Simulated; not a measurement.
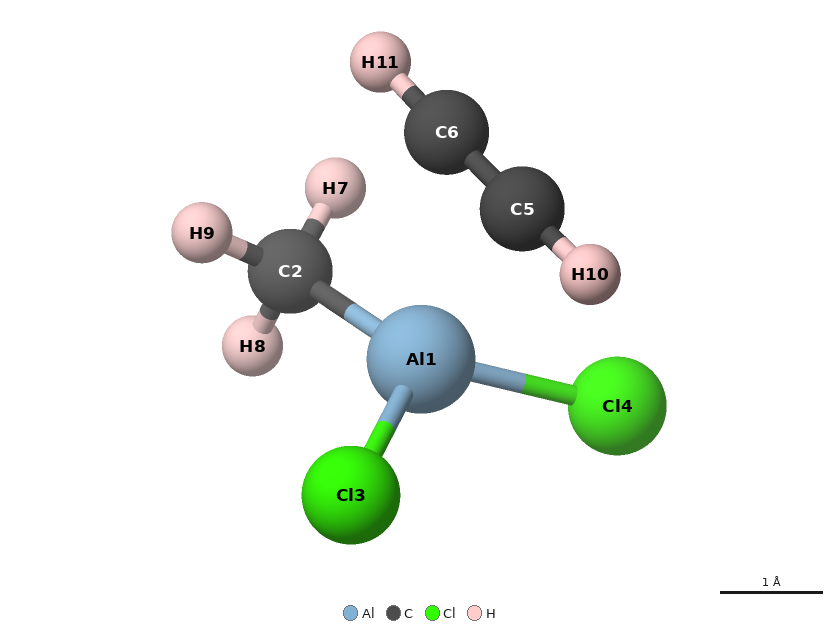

The atoms are numbered. The computed structure is the end point of a PBE0-D4/def2-TZVP optimisation.

Give these bond angles: C2–Al1–Cl3, Cl3–Al1–Cl4, Al1–C2–H8, Al1–C2–H7, C6–C5–H10, C5–C6–H11.

| angle | degrees |
| --- | --- |
| C2–Al1–Cl3 | 119.3 |
| Cl3–Al1–Cl4 | 114.0 |
| Al1–C2–H8 | 108.9 |
| Al1–C2–H7 | 112.3 |
| C6–C5–H10 | 178.3 |
| C5–C6–H11 | 178.3 |

A run of the PBE0-D4/def2-TZVP calculation behind this (11 atoms in its input) needed 20 s of wall time on 8 threads of Intel Xeon Platinum 8488C. The host was shared, and the program was a development build.
